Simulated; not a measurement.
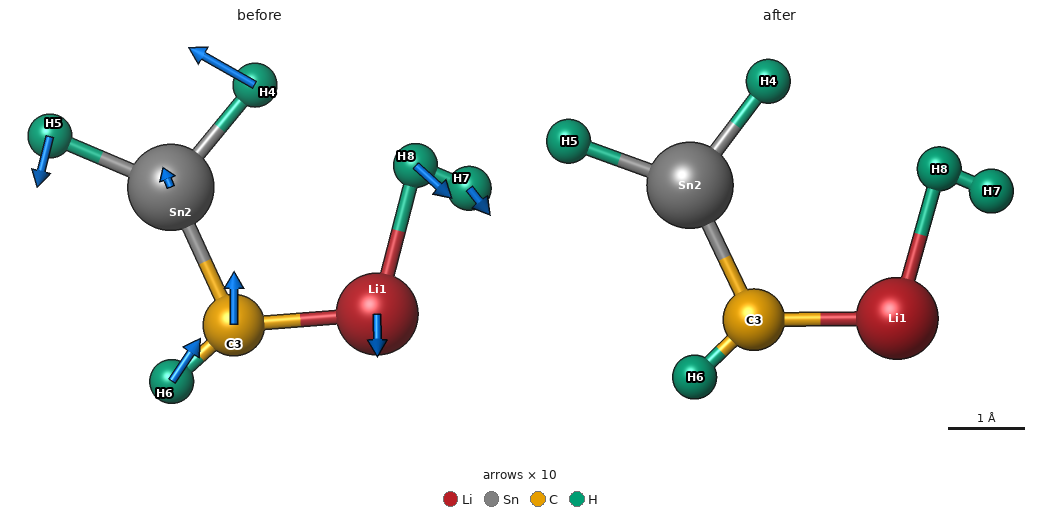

The structure of CH₅LiSn before (left) and after (right) a relaxation, at one scale. The blue arrows give the displacements, magnified 10 times.

Style: ball-and-stick. Shown face on.

The calculation used an electronic-structure code, RKS PBE0-D4/def2-TZVP. Settings: force threshold 0.005 eV/Å; at most 200 steps.

Question: Describe what moved and what it gained.

Answer: H4 moves most after the best rigid fit: 0.10 Å. Largest moves by element: H 0.10 Å, C 0.07 Å, Li 0.06 Å, Sn 0.03 Å. Among the contacts that change: Sn2–C3 2.013 → 1.977 Å, Sn2–H4 1.758 → 1.728 Å, Sn2–H5 1.744 → 1.715 Å, Li1–H8 2.037 → 2.064 Å. Bond angles that change, for instance: Li1–C3–H6 142.3° → 136.4°, Li1–C3–Sn2 110.1° → 114.9°, C3–Sn2–H5 137.6° → 135.4°. After 10 accepted moves (12 points after the start) the energy has fallen by 0.90 kcal/mol. Largest force component: 0.57 eV/Å at the start, 0.0029 eV/Å at the end. The line search rejected the trial steps at points 7, 11 of the run, counted from 0.

Cost: the PBE0-D4/def2-TZVP run behind this (8 atoms in its input) took 34 s (wall time) on 2 threads of Arm Neoverse V1. The command was `dft run in.yaml --threads 2 --pin off --events-out ev --progress --plain --max-ram 4352MiB`. The host was shared, and the program was a development build.
